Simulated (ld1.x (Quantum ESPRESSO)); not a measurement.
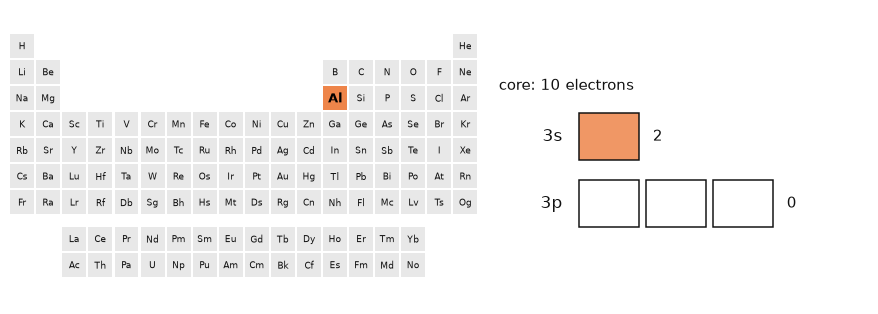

Fig. 1: Left, the place of aluminium in the periodic table; right, the valence shells of the reference configuration: a box for each of the 2l + 1 orbitals, shaded by the share of the shell that is filled, with the electron count at the right.

## Pseudopotential generation: Al (part 1 of 2)

Aluminium (Al, Z = 13), core [Ne], reference valence 3s2 3p0 (an ion of charge +1), valence charge 3. Computed at this level: PAW potential, PBEsol, fully relativistic, made with ld1.x (Quantum ESPRESSO) 7.5.

Input file:
```
 &input
   title='Al', zed=13., rel=2, dft='PBESOL', iswitch=3,
   config='[Ne] 3s2 3p0 3d-2', rel_dist='average',
   nld=5, rlderiv=2.45, eminld=-3.0, emaxld=5.0, deld=0.02
 /
 &inputp
   pseudotype=3, lpaw=.true., tm=.true., lloc=-1, rcloc=2.10,
   nlcc=.true., new_core_ps=.true.,
   which_augfun='PSQ', rmatch_augfun=1.90,
   file_pseudopw='Al.UPF', file_wfcaegen='ae.wfc', file_wfcncgen='nc.wfc', file_beta='beta', file_chi='chi', file_wfcusgen='us.wfc'
 /
5
3S  1  0   2.00   0.00  2.15  2.25  0.0
3S  1  0   0.00   1.35  2.15  2.25  0.0
3P  2  1   0.00   0.00  1.80  2.20  0.0
3P  2  1   0.00   0.85  1.80  2.20  0.0
3D  3  2  -2.00   0.30  1.95  2.10  0.0
 &test
   configts(1)='3s2 3p0'
 /
```

Input of the test run:
```
 &input
   title='Al', zed=13., rel=2, dft='PBESOL', iswitch=2,
   config='[Ne] 3s2 3p0 3d-2', rel_dist='average'
 /
 &test
   file_pseudo='Al.UPF', nconf=8,
   configts(1)='3s2 3p0',
   configts(2)='3s2 3p1',
   configts(3)='3s1 3p0',
   configts(4)='3s2 3p0.5',
   configts(5)='3s1 3p2',
   configts(6)='3s1 3p1',
   configts(7)='3s2 3p1.3',
   configts(8)='3s0 3p3'
 /
```

Command:
```bash
ld1.x < Al.in > Al.out
```

The program's output:
```
     Program LD1 v.7.5

     !!!!!!!!!!!!!!!!!!! WARNING !!!!!!!!!!!!!!!!!!!!!!!
     Message from routine ld1_readin:
     US requires at least two energies per channel 3D
     !!!!!!!!!!!!!!!!!!!!!!!!!!!!!!!!!!!!!!!!!!!!!!!!!!!

     !!!!!!!!!!!!!!!!!!! WARNING !!!!!!!!!!!!!!!!!!!!!!!
     Message from routine ld1_readin:
     US requires at least two energies per channel 3D
     !!!!!!!!!!!!!!!!!!!!!!!!!!!!!!!!!!!!!!!!!!!!!!!!!!!
     --------------------------- All-electron run ----------------------------

     Al
     dirac relativistic calculation

     atomic number is 13.00
     dft =PBESOL   lsd =0 sic =0 latt =0  beta=0.20 tr2=1.0E-14
     Exchange-correlation= PBESOL
                           (   1   4  10   8   0   0   0)
     mesh =1135 r(mesh) = 100.48924 a.u. xmin = -7.00 dx = 0.01250
     1 Ry =  13.60569312 eV, c = 137.03599908

     n l j   nl                  e(Ry)          e(Ha)          e(eV)
     Spin orbit split results
     1 0 0.5 1S 1( 2.00)      -111.4402       -55.7201     -1516.2206
     2 0 0.5 2S 1( 2.00)        -8.5386        -4.2693      -116.1737
     2 1 0.5 2P 1( 2.00)        -5.7454        -2.8727       -78.1701
     2 1 1.5 2P 1( 4.00)        -5.7130        -2.8565       -77.7291
     3 0 0.5 3S 1( 2.00)        -1.0858        -0.5429       -14.7737
     3 1 0.5 3P 1( 0.00)        -0.6646        -0.3323        -9.0421
     3 1 1.5 3P 1( 0.00)        -0.6628        -0.3314        -9.0181
     Averaged results
     1 0     1S 1( 2.00)      -111.4402       -55.7201     -1516.2206
     2 0     2S 1( 2.00)        -8.5386        -4.2693      -116.1737
     2 1     2P 1( 6.00)        -5.7238        -2.8619       -77.8761
     3 0     3S 1( 2.00)        -1.0858        -0.5429       -14.7737
     3 1     3P 1( 0.00)        -0.6634        -0.3317        -9.0261

     final scf error:  8.8E-15 reached in  19 iterations

     Etot =    -483.971905 Ry,    -241.985953 Ha,   -6584.773225 eV

     Ekin =     484.942679 Ry,     242.471339 Ha,    6597.981268 eV
     Encl =   -1151.704843 Ry,    -575.852421 Ha,  -15669.742656 eV
     Eh   =     218.274266 Ry,     109.137133 Ha,    2969.772674 eV
     Exc  =     -35.484007 Ry,     -17.742004 Ha,    -482.784511 eV

     normalization and overlap integrals

     s(1S/1S) =  1.000000  <r> =   0.1204  <r2> =    0.0195  r(max) =   0.0789
     s(2S/2S) =  1.000000  <r> =   0.6267  <r2> =    0.4711  r(max) =   0.4954
     s(2P/2P) =  1.000000  <r> =   0.6018  <r2> =    0.4607  r(max) =   0.4264
     s(2P/2P) =  1.000000  <r> =   0.6041  <r2> =    0.4640  r(max) =   0.4264
     s(3S/3S) =  1.000000  <r> =   2.3776  <r2> =    6.5166  r(max) =   2.0088
     s(3P/3P) =  1.000000  <r> =   2.8914  <r2> =    9.7601  r(max) =   2.3930
     s(3P/3P) =  1.000000  <r> =   2.8973  <r2> =    9.7988  r(max) =   2.3930

     ------------------------ End of All-electron run ------------------------

     --------------------- Generating PAW atomic setup --------------------

      Generating local potential from pseudized AE potential:
      Matching radius rcloc =   2.1000

      Local pseudo, rcloc= 2.086 Estimated cut-off energy=     5.26 Ry

      Computing core charge for nlcc:

       r > 1.31 : true rho core
      Core charge pseudized with two Bessel functions
      Integrated core pseudo-charge :   3.68

     Fully relativistic calculation: |psi|^2

     Wfc 3S LC norm =  0.99996633 SC norm =  0.00003073 missing  0.00000294
     Speed at rcutus      0.543 a.u.,  v/c =  0.003964,  (v/c)^2 =  0.00001572

     Wfc 3P LC norm =  0.99997593 SC norm =  0.00002381 missing  0.00000026
     Speed at rcutus      0.647 a.u.,  v/c =  0.004718,  (v/c)^2 =  0.00002226

     Wfc 3P LC norm =  0.99997600 SC norm =  0.00001862 missing  0.00000538
     Speed at rcutus      0.646 a.u.,  v/c =  0.004715,  (v/c)^2 =  0.00002223
      Wfc-us  3S rcutus= 2.248  Estimated cut-off energy=     9.09 Ry
      Wfc-us  3S rcutus= 2.248  Estimated cut-off energy=    16.33 Ry
      Wfc-us  3P rcutus= 2.193  Estimated cut-off energy=    15.32 Ry
      Wfc-us  3P rcutus= 2.193  Estimated cut-off energy=    15.31 Ry
      Wfc-us  3P rcutus= 2.193  Estimated cut-off energy=    18.71 Ry
      Wfc-us  3P rcutus= 2.193  Estimated cut-off energy=    18.68 Ry
      Wfc-us  3D rcutus= 2.086  Estimated cut-off energy=    25.08 Ry
      Wfc-us  3D rcutus= 2.086  Estimated cut-off energy=    25.08 Ry

     Required augmentation: PSQ   radius:    1.900000

     Q pseudized with Bessel functions
     Expected ecutrho=     116.1807 due to l1=  2   l2=  2

     Estimated PAW energy =  -37.809684 Ryd

     The PAW screened D coefficients
     0.89230     0.88384     0.00000     0.00000     0.00000     0.00000
     0.00000     0.00000
     0.88384     0.94225     0.00000     0.00000     0.00000     0.00000
     0.00000     0.00000
     0.00000     0.00000     0.17071     0.00000     0.19017     0.00000
     0.00000     0.00000
     0.00000     0.00000     0.00000     0.17075     0.00000     0.19090
     0.00000     0.00000
     0.00000     0.00000     0.19017     0.00000     0.21708     0.00000
     0.00000     0.00000
     0.00000     0.00000     0.00000     0.19090     0.00000     0.21852
     0.00000     0.00000
     0.00000     0.00000     0.00000     0.00000     0.00000     0.00000
    -0.07559     0.00000
     0.00000     0.00000     0.00000     0.00000     0.00000     0.00000
     0.00000    -0.07551

     The PAW descreened D coefficients (US)
     0.41237     0.36378     0.00000     0.00000     0.00000     0.00000
     0.00000     0.00000
     0.36378     0.37328     0.00000     0.00000     0.00000     0.00000
     0.00000     0.00000
     0.00000     0.00000     0.17164     0.00000     0.17068     0.00000
     0.00000     0.00000
     0.00000     0.00000     0.00000     0.17299     0.00000     0.17253
     0.00000     0.00000
     0.00000     0.00000     0.17068     0.00000     0.17300     0.00000
     0.00000     0.00000
     0.00000     0.00000     0.00000     0.17253     0.00000     0.17523
     0.00000     0.00000
     0.00000     0.00000     0.00000     0.00000     0.00000     0.00000
    -0.02636     0.00000
     0.00000     0.00000     0.00000     0.00000     0.00000     0.00000
     0.00000    -0.02641

     ------------------- End of pseudopotential generation -------------------

     --------------------------- All-electron run ----------------------------

     Al
     dirac relativistic calculation

     atomic number is 13.00
     dft = SLA  PW   PSX  PSC   lsd =0 sic =0 latt =0  beta=0.20 tr2=1.0E-14
     Exchange-correlation=  SLA  PW   PSX  PSC
                           (   1   4  10   8   0   0   0)
     mesh =1135 r(mesh) = 100.48924 a.u. xmin = -7.00 dx = 0.01250
     1 Ry =  13.60569312 eV, c = 137.03599908

     n l j   nl                  e(Ry)          e(Ha)          e(eV)
     Spin orbit split results
     1 0 0.5 1S 1( 2.00)      -111.4402       -55.7201     -1516.2206
     2 0 0.5 2S 1( 2.00)        -8.5386        -4.2693      -116.1737
     2 1 0.5 2P 1( 2.00)        -5.7454        -2.8727       -78.1701
     2 1 1.5 2P 1( 4.00)        -5.7130        -2.8565       -77.7291
     3 0 0.5 3S 1( 2.00)        -1.0858        -0.5429       -14.7737
     3 1 0.5 3P 1( 0.00)        -0.6646        -0.3323        -9.0421
     3 1 1.5 3P 1( 0.00)        -0.6628        -0.3314        -9.0181
     Averaged results
     1 0     1S 1( 2.00)      -111.4402       -55.7201     -1516.2206
     2 0     2S 1( 2.00)        -8.5386        -4.2693      -116.1737
     2 1     2P 1( 6.00)        -5.7238        -2.8619       -77.8761
     3 0     3S 1( 2.00)        -1.0858        -0.5429       -14.7737
     3 1     3P 1( 0.00)        -0.6634        -0.3317        -9.0261

     final scf error:  8.8E-15 reached in  19 iterations

     Etot =    -483.971905 Ry,    -241.985953 Ha,   -6584.773225 eV

     Ekin =     484.942679 Ry,     242.471339 Ha,    6597.981268 eV
     Encl =   -1151.704843 Ry,    -575.852421 Ha,  -15669.742656 eV
     Eh   =     218.274266 Ry,     109.137133 Ha,    2969.772674 eV
     Exc  =     -35.484007 Ry,     -17.742004 Ha,    -482.784511 eV

     normalization and overlap integrals

     s(1S/1S) =  1.000000  <r> =   0.1204  <r2> =    0.0195  r(max) =   0.0789
     s(2S/2S) =  1.000000  <r> =   0.6267  <r2> =    0.4711  r(max) =   0.4954
     s(2P/2P) =  1.000000  <r> =   0.6018  <r2> =    0.4607  r(max) =   0.4264
     s(2P/2P) =  1.000000  <r> =   0.6041  <r2> =    0.4640  r(max) =   0.4264
     s(3S/3S) =  1.000000  <r> =   2.3776  <r2> =    6.5166  r(max) =   2.0088
     s(3P/3P) =  1.000000  <r> =   2.8914  <r2> =    9.7601  r(max) =   2.3930
     s(3P/3P) =  1.000000  <r> =   2.8973  <r2> =    9.7988  r(max) =   2.3930

     ------------------------ End of All-electron run ------------------------

     Computing logarithmic derivative in   2.43835
     Computing logarithmic derivative in   2.43835
     Computing the partial wave expansion
     R is outside the sphere for l=    0 j= 0.50
     R is outside the sphere for l=    0 j= 0.50
     R is outside the sphere for l=    1 j= 0.50
     R is outside the sphere for l=    1 j= 0.50
     R is outside the sphere for l=    1 j= 1.50
     R is outside the sphere for l=    1 j= 1.50
     R is outside the sphere for l=    2 j= 1.50
     R is outside the sphere for l=    2 j= 2.50

     ---------------------- Testing the pseudopotential ----------------------

     Al
     dirac relativistic calculation

     atomic number is 13.00   valence charge is  3.00
     dft = SLA  PW   PSX  PSC   lsd =0 sic =0 latt =0  beta=0.20 tr2=1.0E-14
     mesh =1135 r(mesh) = 100.48924 xmin = -7.00 dx = 0.01250

     n l  j  nl             e AE (Ry)       e PS (Ry)    De AE-PS (Ry)
     1 0 0.5 3S   1( 2.00)       -1.08585       -1.08585        0.00000
     2 1 0.5 3P   1( 0.00)       -0.66458       -0.66458       -0.00000
     2 1 1.5 3P   1( 0.00)       -0.66282       -0.66282        0.00000

     eps = 9.7E-17  iter =  3

     Etot =    -483.971905 Ry,    -241.985953 Ha,   -6584.773225 eV
     Etotps =   -37.809687 Ry,     -18.904844 Ha,    -514.426999 eV

     Ekin =       5.076164 Ry,       2.538082 Ha,      69.064725 eV
     Encl =      -8.919580 Ry,      -4.459790 Ha,    -121.357064 eV
     Ehrt =       1.517737 Ry,       0.758869 Ha,      20.649869 eV
     Ecxc =     -35.484008 Ry,     -17.742004 Ha,    -482.784530 eV
     (Ecc =      -5.082910 Ry,      -2.541455 Ha,     -69.156519 eV)

     ---------------------- End of pseudopotential test ----------------------
```

Output of the test run (extracts):
```
     ---------------------- Testing the pseudopotential ----------------------

     Al
     dirac relativistic calculation

     atomic number is 13.00   valence charge is  3.00
     dft =SLA  PW   PSX  PSC   lsd =0 sic =0 latt =0  beta=0.20 tr2=1.0E-14
     mesh =1135 r(mesh) = 100.48924 xmin = -7.00 dx = 0.01250

     n l  j  nl             e AE (Ry)       e PS (Ry)    De AE-PS (Ry)
     1 0 0.5 3S   1( 2.00)       -1.08585       -1.08585        0.00000
     2 1 0.5 3P   1( 0.00)       -0.66458       -0.66458       -0.00000
     2 1 1.5 3P   1( 0.00)       -0.66282       -0.66282        0.00000

     eps = 1.1E-16  iter =  3

     Etot =    -483.971905 Ry,    -241.985953 Ha,   -6584.773225 eV
     Etotps =   -37.809687 Ry,     -18.904844 Ha,    -514.426999 eV

     Ekin =       5.076164 Ry,       2.538082 Ha,      69.064725 eV
     Encl =      -8.919580 Ry,      -4.459790 Ha,    -121.357064 eV
     Ehrt =       1.517737 Ry,       0.758869 Ha,      20.649869 eV
     Ecxc =     -35.484008 Ry,     -17.742004 Ha,    -482.784530 eV
     (Ecc =      -5.082910 Ry,      -2.541455 Ha,     -69.156519 eV)

     ---------------------- End of pseudopotential test ----------------------

     ---------------------- Testing the pseudopotential ----------------------

     Al
     dirac relativistic calculation

     atomic number is 13.00   valence charge is  3.00
     dft =SLA  PW   PSX  PSC   lsd =0 sic =0 latt =0  beta=0.20 tr2=1.0E-14
     mesh =1135 r(mesh) = 100.48924 xmin = -7.00 dx = 0.01250

     n l  j  nl             e AE (Ry)       e PS (Ry)    De AE-PS (Ry)
     1 0 0.5 3S   1( 2.00)       -0.56701       -0.56687       -0.00015
     2 1 0.5 3P   1( 0.33)       -0.19847       -0.19845       -0.00002
     2 1 1.5 3P   1( 0.67)       -0.19727       -0.19725       -0.00002

     eps = 4.1E-15  iter =  9

     Etot =    -484.393500 Ry,    -242.196750 Ha,   -6590.509309 eV
     Etotps =   -38.231235 Ry,     -19.115617 Ha,    -520.162451 eV
     dEtot_ae =      -0.421594 Ry
     dEtot_ps =      -0.421548 Ry,   Delta E=      -0.000046 Ry

     Ekin =       5.609009 Ry,       2.804504 Ha,      76.314450 eV
     Encl =     -10.864184 Ry,      -5.432092 Ha,    -147.814750 eV
     Ehrt =       2.888359 Ry,       1.444179 Ha,      39.298121 eV
     Ecxc =     -35.864418 Ry,     -17.932209 Ha,    -487.960272 eV
     (Ecc =      -5.082910 Ry,      -2.541455 Ha,     -69.156519 eV)

     ---------------------- End of pseudopotential test ----------------------

     ---------------------- Testing the pseudopotential ----------------------

     Al
     dirac relativistic calculation

     atomic number is 13.00   valence charge is  3.00
     dft =SLA  PW   PSX  PSC   lsd =0 sic =0 latt =0  beta=0.20 tr2=1.0E-14
     mesh =1135 r(mesh) = 100.48924 xmin = -7.00 dx = 0.01250

     n l  j  nl             e AE (Ry)       e PS (Ry)    De AE-PS (Ry)
     1 0 0.5 3S   1( 1.00)       -1.73820       -1.74081        0.00261
     2 1 0.5 3P   1( 0.00)       -1.26141       -1.26333        0.00192
     2 1 1.5 3P   1( 0.00)       -1.25897       -1.26089        0.00192

     eps = 1.8E-17  iter =  8

     Etot =    -482.562907 Ry,    -241.281453 Ha,   -6565.602820 eV
     Etotps =   -36.399672 Ry,     -18.199836 Ha,    -495.242768 eV
     dEtot_ae =       1.408999 Ry
     dEtot_ps =       1.410015 Ry,   Delta E=      -0.001016 Ry

     Ekin =       3.124136 Ry,       1.562068 Ha,      42.506037 eV
     Encl =      -5.024738 Ry,      -2.512369 Ha,     -68.365042 eV
     Ehrt =       0.408444 Ry,       0.204222 Ha,       5.557157 eV
     Ecxc =     -34.907514 Ry,     -17.453757 Ha,    -474.940919 eV
     (Ecc =      -5.082910 Ry,      -2.541455 Ha,     -69.156519 eV)

     ---------------------- End of pseudopotential test ----------------------

     ---------------------- Testing the pseudopotential ----------------------

     Al
     dirac relativistic calculation

     atomic number is 13.00   valence charge is  3.00
     dft =SLA  PW   PSX  PSC   lsd =0 sic =0 latt =0  beta=0.20 tr2=1.0E-14
     mesh =1135 r(mesh) = 100.48924 xmin = -7.00 dx = 0.01250

     n l  j  nl             e AE (Ry)       e PS (Ry)    De AE-PS (Ry)
     1 0 0.5 3S   1( 2.00)       -0.81263       -0.81248       -0.00016
     2 1 0.5 3P   1( 0.17)       -0.41812       -0.41806       -0.00007
     2 1 1.5 3P   1( 0.33)       -0.41665       -0.41659       -0.00006

     eps = 8.0E-15  iter = 10

     Etot =    -484.241096 Ry,    -242.120548 Ha,   -6588.435744 eV
     Etotps =   -38.078853 Ry,     -19.039426 Ha,    -518.089183 eV
     dEtot_ae =      -0.269190 Ry
     dEtot_ps =      -0.269166 Ry,   Delta E=      -0.000025 Ry

     Ekin =       5.428293 Ry,       2.714147 Ha,      73.855691 eV
     Encl =     -10.000131 Ry,      -5.000065 Ha,    -136.058710 eV
     Ehrt =       2.182261 Ry,       1.091131 Ha,      29.691174 eV
     Ecxc =     -35.689276 Ry,     -17.844638 Ha,    -485.577338 eV
     (Ecc =      -5.082910 Ry,      -2.541455 Ha,     -69.156519 eV)

     ---------------------- End of pseudopotential test ----------------------

     ---------------------- Testing the pseudopotential ----------------------

     Al
     dirac relativistic calculation

     atomic number is 13.00   valence charge is  3.00
     dft =SLA  PW   PSX  PSC   lsd =0 sic =0 latt =0  beta=0.20 tr2=1.0E-14
     mesh =1135 r(mesh) = 100.48924 xmin = -7.00 dx = 0.01250

     n l  j  nl             e AE (Ry)       e PS (Ry)    De AE-PS (Ry)
     1 0 0.5 3S   1( 1.00)       -0.62698       -0.62709        0.00011
     2 1 0.5 3P   1( 0.67)       -0.24516       -0.24518        0.00001
     2 1 1.5 3P   1( 1.33)       -0.24383       -0.24385        0.00002

     eps = 5.2E-15  iter = 10

     Etot =    -484.017272 Ry,    -242.008636 Ha,   -6585.390471 eV
     Etotps =   -37.855025 Ry,     -18.927512 Ha,    -515.043853 eV
     dEtot_ae =      -0.045367 Ry
     dEtot_ps =      -0.045338 Ry,   Delta E=      -0.000029 Ry

     Ekin =       5.090735 Ry,       2.545368 Ha,      69.262978 eV
     Encl =      -9.900754 Ry,      -4.950377 Ha,    -134.706618 eV
     Ehrt =       2.712334 Ry,       1.356167 Ha,      36.903189 eV
     Ecxc =     -35.757341 Ry,     -17.878670 Ha,    -486.503403 eV
     (Ecc =      -5.082910 Ry,      -2.541455 Ha,     -69.156519 eV)

     ---------------------- End of pseudopotential test ----------------------

     ---------------------- Testing the pseudopotential ----------------------

     Al
     dirac relativistic calculation

     atomic number is 13.00   valence charge is  3.00
     dft =SLA  PW   PSX  PSC   lsd =0 sic =0 latt =0  beta=0.20 tr2=1.0E-14
     mesh =1135 r(mesh) = 100.48924 xmin = -7.00 dx = 0.01250

     n l  j  nl             e AE (Ry)       e PS (Ry)    De AE-PS (Ry)
     1 0 0.5 3S   1( 1.00)       -1.14330       -1.14382        0.00052
     2 1 0.5 3P   1( 0.33)       -0.71578       -0.71605        0.00027
     2 1 1.5 3P   1( 0.67)       -0.71395       -0.71422        0.00027

     eps = 5.1E-15  iter =  6

     Etot =    -483.546262 Ry,    -241.773131 Ha,   -6578.982045 eV
     Etotps =   -37.383917 Ry,     -18.691958 Ha,    -508.634097 eV
     dEtot_ae =       0.425644 Ry
     dEtot_ps =       0.425770 Ry,   Delta E=      -0.000127 Ry

     Ekin =       4.500894 Ry,       2.250447 Ha,      61.237784 eV
     Encl =      -7.901070 Ry,      -3.950535 Ha,    -107.499534 eV
     Ehrt =       1.390434 Ry,       0.695217 Ha,      18.917819 eV
     Ecxc =     -35.374175 Ry,     -17.687087 Ha,    -481.290165 eV
     (Ecc =      -5.082910 Ry,      -2.541455 Ha,     -69.156519 eV)

     ---------------------- End of pseudopotential test ----------------------
```

(Continued in part 2.) Outcome of the run: generated.

The run behind this took 1.7 s (wall time) on one thread (processor not recorded).
